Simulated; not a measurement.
**Single-point calculation of YbI$_{3}$**

System: YbI$_{3}$ (4 atoms in the cell).
Method: DFT, PBE, plane waves, PAW, spin-polarised.

The structure was built on a prototype by a generator; it need not be a known phase. Figures and captions count atoms from 1; the log counts them from 0 in places.

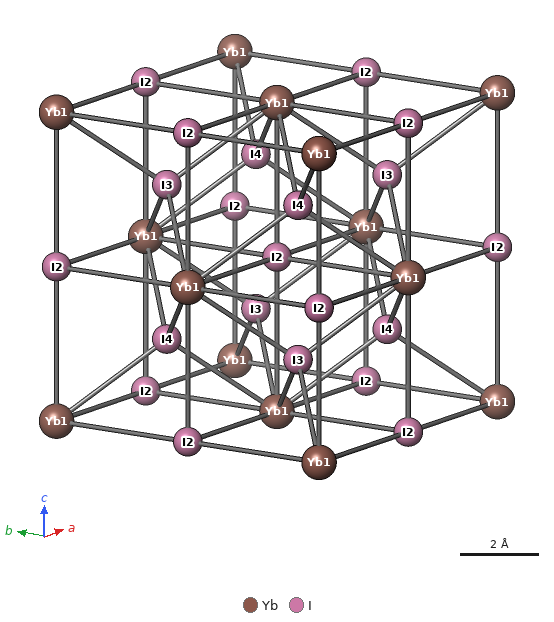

Fig. 1: The structure (ball-and-stick view of the cell 4 times as large as that of the calculation, set on its symmetry axes, seen at an oblique angle; atoms are numbered from 1 in the order of the input). An atom can appear more than once, as a periodic image.

Input file
```yaml
crystal:
  lattice:
    - [0.0, 4.1020879136, 4.1020879136]
    - [4.1020879136, 0.0, 4.1020879136]
    - [4.1020879136, 4.1020879136, 0.0]
  atoms:
    - { symbol: Yb, position: [0.0, 0.0, 0.0], spin: 1.0 }
    - { symbol: I, position: [0.5, 0.5, 0.5] }
    - { symbol: I, position: [0.25, 0.25, 0.25] }
    - { symbol: I, position: [0.75, 0.75, 0.75] }
basis:
  ecutwfc: "550 eV"
  ecutrho_ratio: 4
kpoints:
  mp_grid: { grid: [8, 8, 8] }
hamiltonian:
  xc: pbe
scf:
  occupations: { method: gaussian, width: 0.05 }
  n_extra_bands: 32
output:
  forces: true
  stress: true
magnetization:
  spin_polarized: true
```

Run on 2 threads of Arm Neoverse V2, 24 GiB of memory available, shared host.

Launched with:
```bash
dft run input.yaml --threads 2 --pin off --max-ram 2662MiB --backend cpu --events-out ev --progress --plain --runs-dir out
```

Log
```
Warning: where an SCF of this run starts from atoms to list the orders of its open shells, Yb (site 0, from 0) starts with 0.44 μB on its 4f shell and 0.44 μB on its 5d shell, in the place of the 1.00 μB that the deck gives it: its open shells can hold no more by Hund's first rule. To start from spheres of the given moment, type scf.initial_density.shell_occupations: []
scf.n_extra_bands = 32 over 38 filled bands (N_el = 75.0): the run solves 70 bands
Engine: dft, aarch64-unknown-linux-gnu
Pseudopotentials: kind: paw
Pseudopotential: Yb, paw, valence charge 24, recommended cutoff 420 eV (normal), Yb.paw
Pseudopotential: I, paw, valence charge 17, recommended cutoff 420 eV (normal), I.paw
Functional definition: PBE
  parameter kappa = 0.804
  parameter beta = 0.06672455060314922
  exchange = pbe_x(kappa = kappa, mu = beta*pi^2/3)
  correlation = pbe_c(beta = beta)
Crystal: 4 atoms, lattice volume = 138.053 Å³
Basis set: ecut = 550 eV, 4015 PW (Γ), exchange–correlation on 90×90×90 points (8 copies of the dense FFT grid, shifted against one another)
Bands: 70, of which v1, the nominal top of the filled ones, is band 38 counted from 1 (37 counted from 0)
Symmetry: 48 space group operations
Space group: Fm-3m (ITA 225), of the structure as read, at distance tolerance 5.2e-5 Å
Magnetic group: BNS 225.116 (UNI 1618), of the structure as read, at distance tolerance 5.2e-5 Å
k-points: 29 of 512
Non-local potential: Yb, projectors of the file, l = 0: 3, l = 1: 2, l = 2: 2, l = 3: 3
Non-local potential: I, projectors of the file, l = 0: 2, l = 1: 2, l = 2: 2, l = 3: 2
PAW form: soft (Blöchl's): semilocal exchange-correlation on the pseudo side does not see the compensation charge
PAW one-centre angular grid: Yb, 590 points (default); XC on 64 Gauss nodes
PAW one-centre angular grid: I, 590 points (default); XC on 64 Gauss nodes
Initial density: superposition of atomic densities (chi_scale 0.1, normalization cell)
Starting moments: Σ|m| = 1 μB on 1 of 4 sites
Initial wavefunctions: pseudopotential atomic-orbital guess
Functional: x = pbe(κ = 0.804, μ = 0.2195149727645171), c = pbe(β = 0.06672455060314922)
iter 1 solved again at ethr=1.82e-3 eV; its pass at ethr=3.10e-3 eV (dr2=1.37e0 eV) is discarded
SCF iter   1: F=—  HF=-36336.662062 eV  |F-HF|=—  |Δ(HF+E_count)|=         —  Δρ=1.14e-2 (↑1.14e-2 ↓7.11e-3)  dr2=1.36e0  dr2_m=1.36e-2  M=0.582 μB ∫|m|=0.582 μB  β_m=0.30  ethr=1.82e-3  ⟨swp⟩=6.6  Hψ=26922  notcnv=0  defer=5
Mixer restart at iter 1: flushing history
preconditioner: auto → Kerker (q_TF=auto, 2.464 Å⁻¹)  [metal: Δε(μ)=0.013 eV  Ē_g=13.741 eV  σ=0.050 eV  W_gap=0.15  n_scr=26 (ndim 8)  ℏωp=19.2 eV  f_vac=0.000  D(μ)=12.95/eV (n_scr^D=168)]
spin=Collinear: Kerker preconditioning applied to the charge; magnetization (m = ρ↑ − ρ↓) channel mixes plain (no charge-response kernel on spin).
SCF iter   2: F=—  HF=-36336.557811 eV  |F-HF|=—  |Δ(HF+E_count)|=   1.04e-1  Δρ=8.85e-3 (↑8.85e-3 ↓5.61e-3)  dr2=8.51e-1  dr2_m=1.11e-2  M=0.557 μB ∫|m|=0.557 μB  β_m=0.57  ethr=1.81e-3  ⟨swp⟩=1.8  Hψ=5218  notcnv=0  defer=248
SCF iter   3: F=—  HF=-36336.590926 eV  |F-HF|=—  |Δ(HF+E_count)|=   3.31e-2  Δρ=7.13e-3 (↑6.10e-3 ↓7.13e-3)  dr2=4.23e-1  dr2_m=1.12e-3  M=0.584 μB ∫|m|=0.585 μB  β_m=0.47  ethr=1.13e-3  ⟨swp⟩=2.1  Hψ=5808  notcnv=0  defer=1429
SCF iter   4: F=—  HF=-36336.354970 eV  |F-HF|=—  |Δ(HF+E_count)|=   2.36e-1  Δρ=4.92e-3 (↑1.41e-3 ↓4.92e-3)  dr2=2.98e-2  dr2_m=6.72e-3  M=0.468 μB ∫|m|=0.484 μB  β_m=0.73  ethr=5.64e-4  ⟨swp⟩=2.9  Hψ=6052  notcnv=0  defer=1434
SCF iter   5: F=—  HF=-36336.410353 eV  |F-HF|=—  |Δ(HF+E_count)|=   5.54e-2  Δρ=6.14e-3 (↑1.07e-3 ↓6.14e-3)  dr2=3.69e-2  dr2_m=1.40e-2  M=0.380 μB ∫|m|=0.387 μB  β_m=0.18  ethr=3.97e-5  ⟨swp⟩=2.0  Hψ=5583  notcnv=0  defer=1434
SCF iter   6: F=—  HF=-36336.443845 eV  |F-HF|=—  |Δ(HF+E_count)|=   3.35e-2  Δρ=3.67e-3 (↑1.29e-3 ↓3.67e-3)  dr2=1.07e-2  dr2_m=7.17e-3  M=0.327 μB ∫|m|=0.334 μB  β_m=0.64  ethr=3.97e-5  ⟨swp⟩=2.0  Hψ=6676  notcnv=0  defer=1437
SCF iter   7: F=—  HF=-36336.473436 eV  |F-HF|=—  |Δ(HF+E_count)|=   2.96e-2  Δρ=1.60e-3 (↑1.60e-3 ↓1.04e-3)  dr2=5.53e-4  dr2_m=2.11e-3  M=0.149 μB ∫|m|=0.152 μB  β_m=0.82  ethr=1.42e-5  ⟨swp⟩=2.7  Hψ=7405  notcnv=0  defer=1428
SCF iter   8: F=—  HF=-36336.471778 eV  |F-HF|=—  |Δ(HF+E_count)|=   1.66e-3  Δρ=8.15e-4 (↑4.72e-4 ↓8.15e-4)  dr2=2.47e-3  dr2_m=5.99e-5  M=0.029 μB ∫|m|=0.032 μB  β_m=0.89  ethr=7.38e-7  ⟨swp⟩=2.9  Hψ=7222  notcnv=0  defer=1428
SCF iter   9: F=—  HF=-36336.473826 eV  |F-HF|=—  |Δ(HF+E_count)|=   2.05e-3  Δρ=3.18e-4 (↑3.18e-4 ↓2.26e-4)  dr2=4.52e-4  dr2_m=8.88e-6  M=0.030 μB ∫|m|=0.031 μB  β_m=0.95  ethr=7.38e-7  ⟨swp⟩=2.0  Hψ=6885  notcnv=0  defer=1428
SCF iter  10: F=—  HF=-36336.474114 eV  |F-HF|=—  |Δ(HF+E_count)|=   2.88e-4  Δρ=1.31e-4 (↑9.74e-5 ↓1.31e-4)  dr2=8.78e-5  dr2_m=1.41e-6  M=0.011 μB ∫|m|=0.012 μB  β_m=0.97  ethr=6.03e-7  ⟨swp⟩=2.0  Hψ=6244  notcnv=0  defer=1428
SCF iter  11: F=—  HF=-36336.474181 eV  |F-HF|=—  |Δ(HF+E_count)|=   6.69e-5  Δρ=6.57e-5 (↑3.99e-5 ↓6.57e-5)  dr2=4.51e-6  dr2_m=2.91e-6  M=0.010 μB ∫|m|=0.010 μB  β_m=0.99  ethr=1.17e-7  ⟨swp⟩=2.0  Hψ=6245  notcnv=0  defer=1428
SCF iter  12: F=—  HF=-36336.474186 eV  |F-HF|=—  |Δ(HF+E_count)|=   5.08e-6  Δρ=4.08e-5 (↑4.08e-5 ↓2.92e-5)  dr2=7.27e-7  dr2_m=1.48e-6  M=0.005 μB ∫|m|=0.005 μB  β_m=0.99  ethr=6.02e-9  ⟨swp⟩=2.0  Hψ=6258  notcnv=0  defer=1428
SCF iter  13: F=—  HF=-36336.474186 eV  |F-HF|=—  |Δ(HF+E_count)|=   2.71e-7  Δρ=2.69e-5 (↑1.20e-5 ↓2.69e-5)  dr2=3.47e-7  dr2_m=4.48e-7  M=-0.002 μB ∫|m|=0.002 μB  β_m=1.00  ethr=9.70e-10  ⟨swp⟩=2.1  Hψ=6256  notcnv=0  defer=1428
SCF iter  14: F=—  HF=-36336.474186 eV  |F-HF|=—  |Δ(HF+E_count)|=   7.33e-7  Δρ=5.07e-6 (↑2.48e-6 ↓5.07e-6)  dr2=7.93e-8  dr2_m=5.30e-9  M=0.001 μB ∫|m|=0.001 μB  β_m=0.90  ethr=4.62e-10  ⟨swp⟩=2.4  Hψ=6298  notcnv=0  defer=1428
iter 15 did not close the SCF: its close was put off for a magnetic moment that had not settled (scf_convergence_deferred on its scf_iter line)
SCF iter  15: F=-36336.474186 eV  HF=-36336.474186 eV  |F-HF|=3.64e-8  |Δ(HF+E_count)|=   2.23e-8  Δρ=2.32e-6 (↑1.70e-6 ↓2.32e-6)  dr2=2.68e-8  dr2_m=5.35e-10  M=0.000 μB ∫|m|=0.000 μB  β_m=0.95  ethr=1.06e-10  ⟨swp⟩=2.4  Hψ=11823  notcnv=0
SCF iter  16: F=-36336.474186 eV  HF=-36336.474186 eV  |F-HF|=4.19e-8  |Δ(HF+E_count)|=   2.92e-9  Δρ=2.52e-6 (↑2.52e-6 ↓2.28e-6)  dr2=3.49e-8  dr2_m=4.32e-11  M=0.000 μB ∫|m|=0.000 μB  ethr=3.58e-11  ⟨swp⟩=2.0  Hψ=9440  notcnv=0
SCF 1 converged in 16 iterations: F = -36336.474186 eV  dr2 = 3.49e-8
  greatest PAW one-centre occupation: 0.999 electrons in one spin orbital (limit 2), on the I atom at site 1 (counted from 0), in its partial waves of l = 2
```

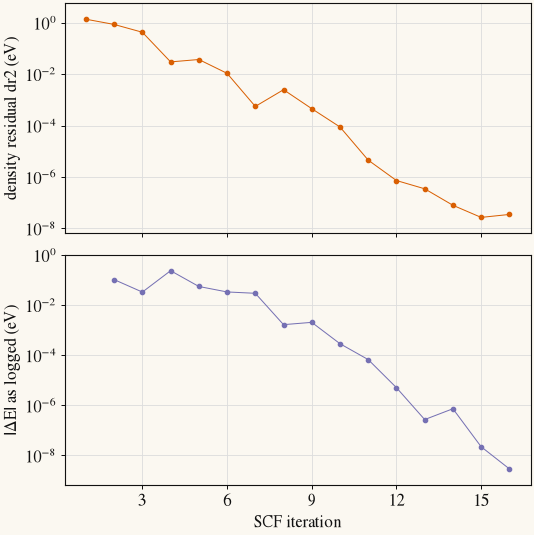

Fig. 2: Convergence of the self-consistent field: density residual dr2 and size of the energy change against the SCF iteration. The residual comes down, with one marked jump up, by a factor of about 4, at step 8.

```
WARN: the starting moments were not kept: the SCF closed with an absolute magnetisation of 8.0e-5 μB, where they sum to 1 μB in size (1 site). That is at most 0.1 of that sum. Measured as dr2_m measures the in/out step, that magnetisation stands 2.7e-9 eV from none, at or under the dr2_threshold of 1.0e-7 eV: it is no larger than a step whose dr2_m would equal this threshold. The system may hold no moment; this SCF shows only that its start led to no more than that. To try another start: raise the starting moments (crystal.atoms[].spin, magnetization.per_species, magnetization.initial_magnetization, or on a non-collinear deck that types none of these the spinor_matrix: blocks that start its atoms; where the total moment is fixed, keep their sum and leave initial_magnetization as it is; typed ones take the place of any that the run laid by itself, positive ones on a crystal's lanthanoids without a Hubbard term where scf.initial_density.shell_occupations: [] is typed) or, if the notice of its spin-set hold's release reads "site moments contracting" or "site moments show no strong build", lengthen the hold (scf.mixing.spin_hold: { on: { confirm: 4 } }). Each may lead to a state that holds a moment. A second SCF, from the converged charge density, with the starting moments and any scf.initial_density.shell_occupations laid on it anew, would have followed, and was not run: the deck does not ask for one (magnetization.retry_lost_moments is false, the default). To let it run, set magnetization.retry_lost_moments: true and run the deck again, where that key's refused combinations let it; where memory then withholds it, that run's warning says so.
SCF converged after 16 iterations
Magnetization: 0.0001 μB (37.5000 up, 37.5000 down)
Absolute magnetization: 0.0001 μB (∫|ρ↑−ρ↓|, with the PAW one-centre terms)
Spin contamination: 0.0000 ħ² per cell (⟨S²⟩ above its minimum at these occupations)
Per-site moments (μB) at R_I (Å): [(3.270436463443863e-5, 1.465411340965566), (2.4845669429021622e-5, 1.465411340965566), (9.082566271296646e-6, 1.465411340965566), (9.08256627140262e-6, 1.465411340965566)]
Free energy (F): -36336.474186 eV
Harris-Foulkes:  -36336.474186 eV  (|F-HF|=4.19e-8)
Internal energy: -36336.466360 eV  (E = F + TS)
E sigma→0 (E₀):  -36336.470273 eV
Entropy (-TS):   -0.007826 eV (-1.956 meV/atom)
Fermi energy:    8.453814 eV
--- Per-component energies (eV) ---
  E_band       = -1055.691632
  E_kinetic    = 915.567091
  E_local      = -11632.437373  (includes V_loc(G=0)·N_el)
  E_nonlocal   = 280.649314
  E_hartree    = 5549.007522
  E_xc         = -546.261298
  E_vxc        = -587.525050  (∫ρ·V_xc dr)
  E_paw        = -21801.746025  (= ΣΔE_a)
  E_vpaw       = -1129.977070  (= ΣTr[D̂ρ^β])
  E_aug_tail   = -0.000183  (compensation charges beyond the density's cutoff)
  E_ewald      = -9101.245407
  E_smearing   = -0.007826  (= −TS)
  E_closure    = 0.000000  (closes the sum)
  Σ components = -36336.474186   (vs F -36336.474186, Δ=0.00e0)
--- Forces (eV/Å), atoms counted from 1 ---
  atom   1  Yb     0.00000000    -0.00000000     0.00000000
  atom   2  I      0.00000000    -0.00000000    -0.00000000
  atom   3  I      0.00000000     0.00000000     0.00000000
  atom   4  I      0.00000000    -0.00000000    -0.00000000
  max |Σ_I F_I| component: 2.89e-18 eV/Å
--- Stress (GPa, compression-positive) ---
       -0.020597      -0.000000       0.000000
       -0.000000      -0.020597       0.000000
       -0.000000      -0.000000      -0.020597
  P = ⅓ Tr σ = -0.0206 GPa (-0.206 kbar)
```

Summary

```csv
quantity,value
outcome,converged
space group (tolerance 0.01 Å),Fm-3m (225)
electrons treated,75
free energy,−36336.4742 eV
Fermi energy,8.454 eV
net moment of the cell,0.00 μB
integrated absolute moment,0.00 μB
pressure,−0.02 GPa
largest force (length of the vector),under 0.001 eV/Å
wall time,33 s (CPU time 65 s)
peak memory,0.92 GiB
```

Settings chosen away from the usual ones: basis.ecutwfc = "550 eV", scf.n_extra_bands = 32. The program warns: some starting moments were not kept.
